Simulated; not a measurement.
# Band gap of Cs2LiLaBr6 (Fm-3m) from density functionals to GW

Aim: the gap of Cs2LiLaBr6 (Fm-3m) at several levels of theory on one structure, with the time that each takes.

Calculated with an electronic-structure code; density functionals, hybrids and G0W0, plane waves, PAW.

### Step 1. Set-up

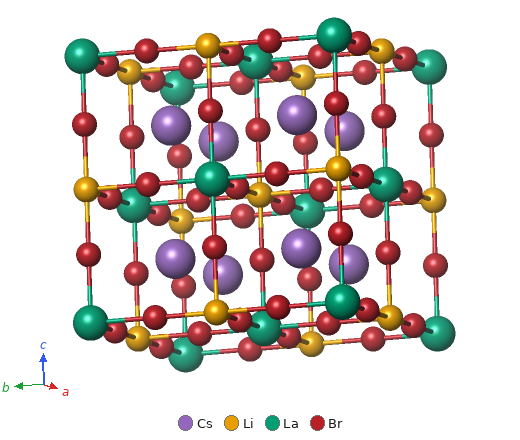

Start, viewed from a free direction; caesium purple, lithium orange, lanthanum teal, bromine red. This picture shows the conventional cell, with its axes. Some periodic images of atoms are drawn too.

The cell and positions are those that the Materials Project relaxed with its own functionals (PBE, PBE+U or r2SCAN), kept fixed. Spin-orbit coupling is left out unless a step names it.

The logs state that the PAW files were generated under PBE.

### Step 2. LDA on the 4×4×4 mesh

This step: DFT, LDA, plane waves, PAW; PAW set soft_1.

Contents of input.yaml:

```yaml
crystal:
  lattice:
    - [0.0, 5.7260410873, 5.7260410873]
    - [5.7260410873, 0.0, 5.7260410873]
    - [5.7260410873, 5.7260410873, 0.0]
  atoms:
    - { symbol: Cs, position: [0.75, 0.75, 0.75] }
    - { symbol: Cs, position: [0.25, 0.25, 0.25] }
    - { symbol: Li, position: [0.5, 0.5, 0.5] }
    - { symbol: La, position: [0.0, 0.0, 0.0] }
    - { symbol: Br, position: [0.744289, 0.255711, 0.255711] }
    - { symbol: Br, position: [0.255711, 0.255711, 0.744289] }
    - { symbol: Br, position: [0.255711, 0.744289, 0.744289] }
    - { symbol: Br, position: [0.255711, 0.744289, 0.255711] }
    - { symbol: Br, position: [0.744289, 0.255711, 0.744289] }
    - { symbol: Br, position: [0.744289, 0.744289, 0.255711] }
kpoints:
  mp_grid: { grid: [4, 4, 4] }
  band_path:
    path:
      - [0.0, 0.0, 0.0]
      - [0.5, 0.0, 0.5]
      - [0.625, 0.25, 0.625]
      - [0.375, 0.375, 0.75]
      - [0.5, 0.5, 0.5]
      - [0.5, 0.25, 0.75]
    npoints: 1
hamiltonian:
  xc: lda
  pseudopotentials: { kind: paw, paw: { folder: soft_1 }, xc_functional: pbe }
scf:
  occupations: { method: fixed }
  n_extra_bands: 7
output:
  eigenvalues: true
  forces: true
  stress: true
  write_density: true
  write_potential: true
  elf: true
  volumetric_format: npy
```

Started as:

```sh
> dft run input.yaml --threads 2 --pin off --max-ram 92160MiB --backend cuda --events-out ev --progress --plain --runs-dir out --devices 1 --max-vram 13GiB
```

Numbers of over 12 decimals in the logs are rounded to 6 here.

The log of the run:

```text
scf.n_extra_bands = 7 over 37 filled bands (N_el = 74.0): the run solves 44 bands
GPUs: using 1 of 1 available (devices: 1).
Engine: dft, x86_64-unknown-linux-gnu
Pseudopotentials: kind: paw
Pseudopotential: Cs, paw, valence charge 9, recommended cutoff 420 eV (normal), soft_1/Cs.paw
Pseudopotential: Li, paw, valence charge 3, recommended cutoff 420 eV (normal), soft_1/Li.paw
Pseudopotential: La, paw, valence charge 11, recommended cutoff 420 eV (normal), soft_1/La.paw
Pseudopotential: Br, paw, valence charge 7, recommended cutoff 420 eV (normal), soft_1/Br.paw
Functional definition: SPW92
  exchange = slater_x
  correlation = pw_c
device memory: the entry about to start is reckoned to put 4.1 GiB on a device that reports 71.2 GiB free (of which the cap on the GPU budget leaves the run 13.0 GiB)
GPU FFT provider: cuFFT
GPU libraries: cuBLAS 13.8.2, cuFFT 12.4.0, cuSOLVER 12.3.4
Crystal: 10 atoms, lattice volume = 375.486 Å³
Basis set: ecut = 420 eV, 7391 PW (Γ)
Bands: 44, of which v1, the nominal top of the filled ones, is band 37 counted from 1 (36 counted from 0)
Symmetry: 48 space group operations
Space group: Fm-3m (ITA 225), of the structure as read, at distance tolerance 7.2e-5 Å
k-points: 8 of 64
Non-local potential: Cs, projectors of the file, l = 0: 3, l = 1: 2, l = 2: 2, l = 3: 2
Non-local potential: Li, projectors of the file, l = 0: 3, l = 1: 2, l = 2: 1
Non-local potential: La, projectors of the file, l = 0: 3, l = 1: 2, l = 2: 2, l = 3: 3
Non-local potential: Br, projectors of the file, l = 0: 2, l = 1: 2, l = 2: 2
PAW form: soft (Blöchl's): semilocal exchange-correlation on the pseudo side does not see the compensation charge
PAW frozen core: Cs, regenerated for the run's functional, and the local potential with it (the file was generated under x = pbe(κ = 0.804, μ = 0.219515), c = pbe(β = 0.066725))
PAW frozen core: La, regenerated for the run's functional, and the local potential with it (the file was generated under x = pbe(κ = 0.804, μ = 0.219515), c = pbe(β = 0.066725))
PAW frozen core: Br, regenerated for the run's functional, and the local potential with it (the file was generated under x = pbe(κ = 0.804, μ = 0.219515), c = pbe(β = 0.066725))
PAW one-centre angular grid: Cs, 194 points (default); XC on 64 Gauss nodes
PAW one-centre angular grid: Li, 110 points (default); XC on 64 Gauss nodes
PAW one-centre angular grid: La, 590 points (default); XC on 64 Gauss nodes
PAW one-centre angular grid: Br, 110 points (default); XC on 64 Gauss nodes
Initial density: superposition of atomic densities (chi_scale 0.1, normalization cell, long waves kept (reshape's long-wave potential 0.01 eV rms))
Initial wavefunctions: pseudopotential atomic-orbital guess
GPU buffer pool allocated for 216000 grid points (all kernels)
GPU transforms: local potential and band sums: pruned to the plane-wave sphere, on 54×60×60
Functional: x = slater, c = lda
SCF iter   1: F=—  HF=-33475.627652 eV  |F-HF|=—  |Δ(HF+E_count)|=         —  Δρ=1.79e-1  dr2=2.55e2  ethr=3.10e-3  ⟨swp⟩=4.4  Hψ=1095  notcnv=0  defer=20
preconditioner: auto → Resta (q_TF=auto, 2.081 Å⁻¹)  ε∞=10.2  [insulator: Δε(μ)=0.000 eV  Ē_g=4.900 eV  n_scr=58 (ndim 8)  ℏωp=14.8 eV  f_vac=0.001  ε∞_Penn≈10.2]
SCF iter   2: F=—  HF=-33489.438959 eV  |F-HF|=—  |Δ(HF+E_count)|=    1.38e1  Δρ=8.54e-2  dr2=3.84e1  ethr=3.10e-3  ⟨swp⟩=8.0  Hψ=2015  notcnv=0  defer=40
SCF iter   3: F=—  HF=-33477.999288 eV  |F-HF|=—  |Δ(HF+E_count)|=    1.14e1  Δρ=5.59e-2  dr2=1.69e1  ethr=3.10e-3  ⟨swp⟩=4.2  Hψ=990  notcnv=0  defer=30
SCF iter   4: F=—  HF=-33469.733874 eV  |F-HF|=—  |Δ(HF+E_count)|=    8.27e0  Δρ=1.29e-2  dr2=9.93e-1  ethr=3.10e-3  ⟨swp⟩=5.9  Hψ=1329  notcnv=0  defer=29
SCF iter   5: F=—  HF=-33469.301511 eV  |F-HF|=—  |Δ(HF+E_count)|=   4.32e-1  Δρ=3.69e-3  dr2=7.94e-2  ethr=1.34e-3  ⟨swp⟩=4.9  Hψ=1052  notcnv=0  defer=23
SCF iter   6: F=—  HF=-33469.275894 eV  |F-HF|=—  |Δ(HF+E_count)|=   2.56e-2  Δρ=9.15e-4  dr2=8.00e-3  ethr=1.07e-4  ⟨swp⟩=4.0  Hψ=813  notcnv=0  defer=30
SCF iter   7: F=—  HF=-33469.272724 eV  |F-HF|=—  |Δ(HF+E_count)|=   3.17e-3  Δρ=1.72e-4  dr2=2.92e-4  ethr=1.08e-5  ⟨swp⟩=3.6  Hψ=768  notcnv=0  defer=38
SCF iter   8: F=—  HF=-33469.272690 eV  |F-HF|=—  |Δ(HF+E_count)|=   3.42e-5  Δρ=1.35e-4  dr2=1.10e-4  ethr=3.95e-7  ⟨swp⟩=3.0  Hψ=683  notcnv=0  defer=36
SCF iter   9: F=—  HF=-33469.272665 eV  |F-HF|=—  |Δ(HF+E_count)|=   2.51e-5  Δρ=2.36e-5  dr2=4.50e-6  ethr=1.49e-7  ⟨swp⟩=2.0  Hψ=661  notcnv=0  defer=35
SCF iter  10: F=—  HF=-33469.272561 eV  |F-HF|=—  |Δ(HF+E_count)|=   1.04e-4  Δρ=3.21e-6  dr2=9.06e-8  ethr=1.35e-10  ⟨swp⟩=16.6  Hψ=3612  notcnv=0
SCF iter  11: F=-33469.272561 eV  HF=-33469.272561 eV  |F-HF|=2.61e-8  |Δ(HF+E_count)|=   3.64e-8  Δρ=1.88e-6  dr2=3.10e-8  ethr=1.22e-10  ⟨swp⟩=7.1  Hψ=2457  notcnv=0
SCF 1 converged in 11 iterations: F = -33469.272561 eV  dr2 = 3.10e-8
[...]
device memory: the entry about to start is reckoned to put 2.6 GiB on a device that reports 70.8 GiB free (of which the cap on the GPU budget leaves the run 13.0 GiB)
NSCF: frozen V_eff on 6 k-points
SCF converged after 11 iterations
Free energy (F): -33469.272561 eV
Harris-Foulkes:  -33469.272561 eV  (|F-HF|=2.61e-8)
Internal energy: -33469.272561 eV  (E = F + TS)
E sigma→0 (E₀):  -33469.272561 eV
Fermi energy:    1.869685 eV
--- Per-component energies (eV) ---
  E_band       = -447.119768
  E_kinetic    = 1279.419638
  E_local      = -2503.760063  (includes V_loc(G=0)·N_el)
  E_nonlocal   = 441.856880
  E_hartree    = 787.880843
  E_xc         = -1675.929511
  E_vxc        = -1089.837433  (∫ρ·V_xc dr)
  E_paw        = -28418.511261  (= ΣΔE_a)
  E_vpaw       = -150.564302  (= ΣTr[D̂ρ^β])
  E_aug_tail   = 0.000245  (compensation charges beyond the density's cutoff)
  E_ewald      = -3382.331345
  E_core_change = 2.102013  (= ΣΔE_core)
  E_smearing   = -0.000000  (= −TS)
  E_closure    = 0.000000  (closes the sum)
  Σ components = -33469.272561   (vs F -33469.272561, Δ=0.00e0)
--- Forces (eV/Å), atoms counted from 1 ---
  atom   1  Cs    -0.00000000     0.00000000     0.00000000
  atom   2  Cs     0.00000000     0.00000000     0.00000000
  atom   3  Li     0.00000000     0.00000000     0.00000000
  atom   4  La     0.00000000    -0.00000000     0.00000000
  atom   5  Br    -0.10705799    -0.00000000    -0.00000000
  atom   6  Br    -0.00000000     0.00000000    -0.10705799
  atom   7  Br     0.10705799     0.00000000    -0.00000000
  atom   8  Br     0.00000000    -0.10705799    -0.00000000
  atom   9  Br    -0.00000000     0.10705799     0.00000000
  atom  10  Br    -0.00000000    -0.00000000     0.10705799
  max |Σ_I F_I| component: 6.94e-17 eV/Å
--- Stress (GPa, compression-positive) ---
       -2.450546       0.000000       0.000000
       -0.000000      -2.450546      -0.000000
        0.000000      -0.000000      -2.450546
  P = ⅓ Tr σ = -2.4505 GPa (-24.505 kbar)
--- Band table (eV; the first three rows and the last of 8) ---
  k-point 0: bands = [... 33 lower, 1.5697, 1.8697, 1.8697, 1.8697, 5.5478, 5.6251, 5.6251, 5.6251, ... 3 higher]
  k-point 1: bands = [... 33 lower, 1.5525, 1.7153, 1.7153, 1.7712, 5.5546, 5.6122, 5.6122, 5.6342, ... 3 higher]
  k-point 2: bands = [... 33 lower, 1.5411, 1.5562, 1.5562, 1.5599, 5.5597, 5.6047, 5.6047, 5.6350, ... 3 higher]
  k-point 7: bands = [... 33 lower, 1.2498, 1.2767, 1.6174, 1.6174, 5.5644, 5.6084, 5.6197, 5.6197, ... 3 higher]
```

Run time: 9.8 s. Hardware: 1 × NVIDIA H100 80GB HBM3 (shared by 6 runs) with 2 threads of AMD EPYC 7R13 (Zen 3), shared host; peak memory 1.1 GiB.

Reading the cycles: dr2 is the Hartree energy of the density residual (eV), the measure of convergence; HF is the Harris–Foulkes estimate of the energy, which meets the free energy F at convergence.

This step gave:

* pressure: -2.451 GPa
* gap: 3.678 eV
* valence top at: Γ
* conduction bottom at: Γ
* least direct gap: 3.678 eV

Over mesh and listed points the gap is 3.678 eV, direct, at k = Γ. The program's warnings for this run: metallic iterate.

### Step 3. PBEsol on the 4×4×4 mesh

This step: DFT, PBEsol, plane waves, PAW; PAW set soft_1.

input.yaml, as its differences from that of step 2:

```diff
@@ -28,3 +28,3 @@
 hamiltonian:
-  xc: lda
+  xc: pbesol
   pseudopotentials: { kind: paw, paw: { folder: soft_1 }, xc_functional: pbe }
```

The log of the run:

```text
[...]
GPUs: using 1 of 1 available (devices: 1).
[...]
GPU FFT provider: cuFFT
GPU libraries: cuBLAS 13.8.2, cuFFT 12.4.0, cuSOLVER 12.3.4
Crystal: 10 atoms, lattice volume = 375.486 Å³
Basis set: ecut = 420 eV, 7391 PW (Γ), exchange–correlation on 120×120×120 points (8 copies of the dense FFT grid, shifted against one another)
Bands: 44, of which v1, the nominal top of the filled ones, is band 37 counted from 1 (36 counted from 0)
Symmetry: 48 space group operations
[...]
k-points: 8 of 64
[...]
GPU buffer pool allocated for 216000 grid points (all kernels)
[...]
SCF iter   1: F=—  HF=-33979.325295 eV  |F-HF|=—  |Δ(HF+E_count)|=         —  Δρ=1.19e-1  dr2=1.28e2  ethr=3.10e-3  ⟨swp⟩=4.0  Hψ=1118  notcnv=0  defer=20
[...]
atom   5  Br    -0.07489641    -0.00000000    -0.00000000
  atom   6  Br     0.00000000     0.00000000    -0.07489641
  atom   7  Br     0.07489641    -0.00000000     0.00000000
  atom   8  Br     0.00000000    -0.07489641     0.00000000
  atom   9  Br    -0.00000000     0.07489641    -0.00000000
  atom  10  Br     0.00000000     0.00000000     0.07489641
  max |Σ_I F_I| component: 3.47e-17 eV/Å
--- Stress (GPa, compression-positive) ---
       -1.296046      -0.000000       0.000000
        0.000000      -1.296046       0.000000
        0.000000       0.000000      -1.296046
  P = ⅓ Tr σ = -1.2960 GPa (-12.960 kbar)
--- Band table (eV; the first three rows and the last of 8) ---
  k-point 0: bands = [... 33 lower, 1.7507, 2.0457, 2.0457, 2.0457, 5.8303, 5.9051, 5.9051, 5.9051, ... 3 higher]
  k-point 1: bands = [... 33 lower, 1.7334, 1.8948, 1.8948, 1.9486, 5.8364, 5.8921, 5.8921, 5.9141, ... 3 higher]
  k-point 2: bands = [... 33 lower, 1.7212, 1.7371, 1.7371, 1.7405, 5.8411, 5.8850, 5.8850, 5.9165, ... 3 higher]
  k-point 7: bands = [... 33 lower, 1.4365, 1.4606, 1.7982, 1.7982, 5.8454, 5.8886, 5.8999, 5.8999, ... 3 higher]
[key lines of the parts left out:]
SCF converged after 11 iterations
Free energy (F): -33973.638686 eV
Fermi energy:    2.045683 eV
```

The job ended after 11 s (1 × NVIDIA H100 80GB HBM3 (shared by 6 runs) with 2 threads; peak memory 1.1 GiB; 11 s of CPU time).

This step gave:

| Quantity | Value |
| --- | --- |
| pressure | -1.296 GPa |
| gap | 3.785 eV |
| valence top at | Γ |
| conduction bottom at | Γ |
| least direct gap | 3.785 eV |

Over mesh and listed points the gap is 3.785 eV, direct, at k = Γ. PBEsol against LDA: 3.785 − 3.678 = +0.107 eV, with the same mesh, files and cutoff, and both edges at the same k points. The program's warnings for this run: metallic iterate.

### Step 4. PBE on the 4×4×4 mesh

Levels along a band path and on the mesh show where this functional puts the band edges.

This step: DFT, PBE, plane waves, PAW; PAW set soft_1.

input.yaml, the sections that differ from step 3:

```yaml
kpoints:
  mp_grid: { grid: [4, 4, 4] }
  band_path:
    path:
      - [[0.0, 0.0, 0.0], [0.5, 0.0, 0.5], [0.625, 0.25, 0.625]]
      - [[0.375, 0.375, 0.75], [0.0, 0.0, 0.0], [0.5, 0.5, 0.5], [0.5, 0.25, 0.75], [0.5, 0.0, 0.5]]
    npoints: 10
hamiltonian:
  xc: pbe
  pseudopotentials: { kind: paw, paw: { folder: soft_1 } }
scf:
  occupations: { method: fermi_dirac, width: 0.02 }
  n_extra_bands: 7
# crystal, output: as in step 3
```

The log of the run:

```text
[...]
GPUs: using 1 of 1 available (devices: 1).
[...]
GPU FFT provider: cuFFT
GPU libraries: cuBLAS 13.8.2, cuFFT 12.4.0, cuSOLVER 12.3.4
Crystal: 10 atoms, lattice volume = 375.486 Å³
Basis set: ecut = 420 eV, 7391 PW (Γ), exchange–correlation on 120×120×120 points (8 copies of the dense FFT grid, shifted against one another)
[...]
k-point 0: bands = [... 33 lower, 1.8499, 2.1427, 2.1427, 2.1427, 5.9352, 6.0070, 6.0070, 6.0070, ... 3 higher]
  k-point 1: bands = [... 33 lower, 1.8328, 1.9957, 1.9957, 2.0474, 5.9404, 5.9953, 5.9953, 6.0156, ... 3 higher]
  k-point 2: bands = [... 33 lower, 1.8239, 1.8373, 1.8373, 1.8425, 5.9445, 5.9882, 5.9882, 6.0216, ... 3 higher]
  k-point 7: bands = [... 33 lower, 1.5439, 1.5649, 1.9006, 1.9006, 5.9482, 5.9917, 6.0022, 6.0022, ... 3 higher]
[key lines of the parts left out:]
SCF converged after 12 iterations
Free energy (F): -34514.703508 eV
Fermi energy:    4.021804 eV
P = ⅓ Tr σ = 0.0001 GPa (0.001 kbar)
```

It took 8 s on 1 × NVIDIA H100 80GB HBM3 (shared by 6 runs) with 2 threads; peak memory 1.2 GiB.

This step gave:

* pressure: 1.15e-4 GPa
* gap: 3.792 eV
* valence top at: Γ
* conduction bottom at: Γ
* least direct gap: 3.792 eV

Over mesh and path the gap is 3.792 eV, direct, at k = Γ. PBE against PBEsol: 3.792 − 3.785 = +0.007 eV, with the same mesh, files and cutoff, and both edges at the same k points.

### Step 5. PBE+SOC on the 4×4×4 mesh

This run has two-component orbitals with spin-orbit coupling.

This step: DFT, PBE with spin-orbit coupling, plane waves, PAW; PAW set soft_1.

input.yaml, as its differences from that of step 4:

```diff
@@ -20,11 +20,18 @@
     path:
-      - [[0.0, 0.0, 0.0], [0.5, 0.0, 0.5], [0.625, 0.25, 0.625]]
-      - [[0.375, 0.375, 0.75], [0.0, 0.0, 0.0], [0.5, 0.5, 0.5], [0.5, 0.25, 0.75], [0.5, 0.0, 0.5]]
-    npoints: 10
+      - [0.0, 0.0, 0.0]
+      - [0.5, 0.0, 0.5]
+      - [0.625, 0.25, 0.625]
+      - [0.375, 0.375, 0.75]
+      - [0.5, 0.5, 0.5]
+      - [0.5, 0.25, 0.75]
+    npoints: 1
 hamiltonian:
   xc: pbe
-  pseudopotentials: { kind: paw, paw: { folder: soft_1 } }
+  pseudopotentials: { kind: paw_fr, paw: { folder: soft_1 } }
 scf:
-  occupations: { method: fermi_dirac, width: 0.02 }
-  n_extra_bands: 7
+  occupations: { method: fixed }
+  n_extra_bands: 14
+magnetization:
+  noncollinear: true
+  spin_orbit: true
 output:
@@ -33,5 +40 @@
   stress: true
-  write_density: true
-  write_potential: true
-  elf: true
-  volumetric_format: npy
```

The log of the run:

```text
[...]
GPUs: using 1 of 1 available (devices: 1).
[...]
non-collinear run that drives no moment, with spin-orbit: no starting moment large enough to seed its density (crystal.atoms[].spin), no starting occupations that ask for one, no magnetisation constraint and no magnetic field, so the semilocal B_xc is pinned to zero
[...]
k-point 0: bands = [... 70 lower, 2.2374, 2.2374, 2.2374, 2.2374, 5.8724, 5.8724, 5.9615, 5.9615, ... 10 higher]
  k-point 1: bands = [... 70 lower, 2.0991, 2.0991, 2.1209, 2.1209, 5.8731, 5.8731, 5.9472, 5.9472, ... 10 higher]
  k-point 2: bands = [... 70 lower, 1.8881, 1.8881, 1.9816, 1.9816, 5.8741, 5.8741, 5.9390, 5.9390, ... 10 higher]
  k-point 7: bands = [... 70 lower, 1.9276, 1.9276, 1.9446, 1.9446, 5.8750, 5.8750, 5.9235, 5.9235, ... 10 higher]
[key lines of the parts left out:]
SCF converged after 10 iterations
Magnetization: |M| = 0.0000 μB,  M = (+0.0000, +0.0000, +0.0000) μB
Free energy (F): -34530.675066 eV
Fermi energy:    2.237376 eV
P = ⅓ Tr σ = 0.0024 GPa (0.024 kbar)
```

Elapsed: 17 s, on 1 × NVIDIA H100 80GB HBM3 (shared by 6 runs) with 2 threads; peak memory 1.3 GiB; 22 s of CPU time.

Numbers from this step:

- pressure: 0.002399 GPa
- gap: 3.635 eV
- valence top at: Γ
- conduction bottom at: Γ
- least direct gap: 3.635 eV

Over mesh and listed points the gap is 3.635 eV, direct, at k = Γ. PBE+SOC against PBE: 3.635 − 3.792 = −0.157 eV, with the same mesh, set of files (read in its fully relativistic form for the spin-orbit run) and cutoff, and both edges at the same k points. The spin-orbit run sees mesh and listed points alone, so its gap is an upper bound: the coupling can move an edge off these points, and the change over the zone, its sign included where it is small, is not known. The program's warnings for this run: metallic iterate.

### Step 6. r2SCAN on the 4×4×4 mesh

r2SCAN is a meta-GGA: it depends on the kinetic-energy density as well as on the density and its gradient.

This step: DFT, r2SCAN, plane waves, PAW; PAW set soft_1.

input.yaml, as its differences from that of step 5:

```diff
@@ -28,10 +28,7 @@
 hamiltonian:
-  xc: pbe
-  pseudopotentials: { kind: paw_fr, paw: { folder: soft_1 } }
+  xc: r2scan
+  pseudopotentials: { kind: paw, paw: { folder: soft_1 } }
 scf:
   occupations: { method: fixed }
-  n_extra_bands: 14
-magnetization:
-  noncollinear: true
-  spin_orbit: true
+  n_extra_bands: 7
 output:
@@ -40 +37,5 @@
   stress: true
+  write_density: true
+  write_potential: true
+  elf: true
+  volumetric_format: npy
```

The log of the run:

```text
[...]
GPUs: using 1 of 1 available (devices: 1).
[...]
GPU FFT provider: cuFFT
GPU libraries: cuBLAS 13.8.2, cuFFT 12.4.0, cuSOLVER 12.3.4
Crystal: 10 atoms, lattice volume = 375.486 Å³
Basis set: ecut = 500 eV, 9505 PW (Γ), exchange–correlation on 240×240×240 points (64 copies of the dense FFT grid, shifted against one another)
[...]
k-point 0: bands = [... 33 lower, 1.4785, 1.7739, 1.7739, 1.7739, 6.1376, 6.2271, 6.2271, 6.2271, ... 3 higher]
  k-point 1: bands = [... 33 lower, 1.4597, 1.6275, 1.6275, 1.6772, 6.1426, 6.2147, 6.2147, 6.2357, ... 3 higher]
  k-point 2: bands = [... 33 lower, 1.4502, 1.4641, 1.4641, 1.4679, 6.1466, 6.2080, 6.2080, 6.2364, ... 3 higher]
  k-point 7: bands = [... 33 lower, 1.1703, 1.1884, 1.5305, 1.5305, 6.1503, 6.2123, 6.2226, 6.2226, ... 3 higher]
[key lines of the parts left out:]
SCF converged after 9 iterations
Free energy (F): -34620.443892 eV
Fermi energy:    1.773893 eV
P = ⅓ Tr σ = -0.5090 GPa (-5.090 kbar)
```

Elapsed: 8.5 s, on 1 × NVIDIA H100 80GB HBM3 (shared by 6 runs) with 2 threads; peak memory 1.6 GiB.

This step gave:

```yaml
pressure: -0.5090 GPa
gap: 4.364 eV
valence_top_at: Γ
conduction_bottom_at: Γ
least_direct_gap: 4.364 eV
```

Over mesh and listed points the gap is 4.364 eV, direct, at k = Γ. r2SCAN against PBE: 4.364 − 3.792 = +0.572 eV. The runs also differ in plane-wave cutoff (420 eV and 500 eV), so how much of this comes from the functional alone is not known.

(Continued in part 2 of 3.)

[Paths, hosts, dates, memory and timing lines, banners, echoed tables and standing remarks are left out of the program output.]

[Logs are printed without paths, hosts, clocks, repeated set-up lines and the standing remarks that a program may print on its own settings, such as how far it seeks lower states.]

[Runs of the session that timed out or met a known fault of the program may be left out.]

[Cells called generated may have been cut or substituted from an entry of the Crystallography Open Database or the Materials Project.]

[Hosts, paths, dates, database ids (printed as entryN), source tags and the programs' standing remarks are cut or masked in the printed files.]

[Where an RPA ε∞ is given, it is that of the G0W0 mesh and is not shown converged in it. Names of k-points follow the symmetry that the program found, which can be lower than the space group named. Band edges on a path are those of the sampled points; other points can move an edge, and change direct to indirect where valleys lie close.]

[Hybrid gaps are those of their k-mesh and are not shown converged in it.]
